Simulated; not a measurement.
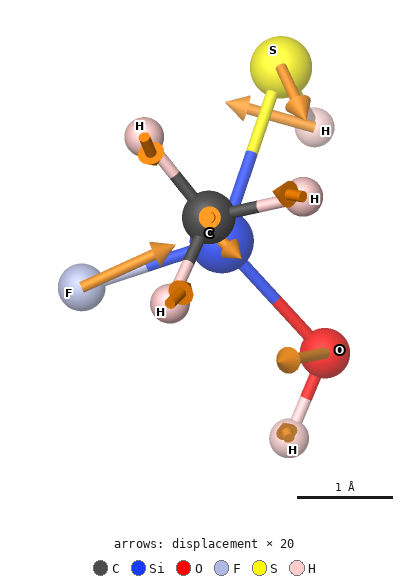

This is a relaxation of CH5FOSSi. The starting structure is drawn; orange arrows show the displacements, 20 times their true length. The two geometries are superimposed by the best rigid fit.

A ball-and-stick model, seen from a free direction.

The start comes from PBE-D4/def2-SVP.

Computed with an electronic-structure code, RKS PBE0-D4/def2-TZVP.

Input file:
```yaml
crystal:
  periodic: [false, false, false]
  atoms:
    - {symbol: C, position_ang: [-1.461756, -0.162173, 0.104464]}
    - {symbol: Si, position_ang: [0.376474, -0.081784, -0.185857]}
    - {symbol: O, position_ang: [1.320315, -0.235094, 1.186114]}
    - {symbol: F, position_ang: [0.779752, -1.342363, -1.163343]}
    - {symbol: S, position_ang: [0.867144, 1.802798, -1.073548]}
    - {symbol: H, position_ang: [-2.014141, 0.023528, -0.838862]}
    - {symbol: H, position_ang: [-1.771634, 0.596715, 0.849349]}
    - {symbol: H, position_ang: [-1.754519, -1.163525, 0.480080]}
    - {symbol: H, position_ang: [1.553028, -1.152186, 1.416805]}
    - {symbol: H, position_ang: [2.188437, 1.662884, -0.772301]}
basis:
  gaussian: {orbitals: def2-TZVP}
hamiltonian: {xc: pbe0, dispersion: d4}
relax: {f_tol: 0.005, max_steps: 150}
```

Launched with:
```bash
dft run in.yaml --threads 4 --pin off --events-out ev --progress --plain --max-ram 10444MiB
```

> What happened in the run?

The largest moves after the best rigid fit, 0.055 Å, are those of O3 and F4. By element the largest moves are F 0.055 Å, O 0.054 Å, H 0.049 Å, S 0.038 Å, Si 0.015 Å, C 0.014 Å. Near-neighbour distances that change, for instance: Si2–F4 1.645 → 1.602 Å, Si2–O3 1.672 → 1.635 Å, Si2–S5 2.140 → 2.118 Å, S5–H10 1.362 → 1.344 Å. Bond angles that change, for instance: Si2–O3–H9 114.6° → 117.2°. Over 8 geometry steps the energy falls by 1.90 kcal/mol. The largest force component goes from 1 to 0.0029 eV/Å.

Cost: the PBE0-D4/def2-TZVP relaxation behind this (10 atoms in its input) took 33 s of wall time on 4 threads of Arm Neoverse V1. The host was shared, and the program was a development build.
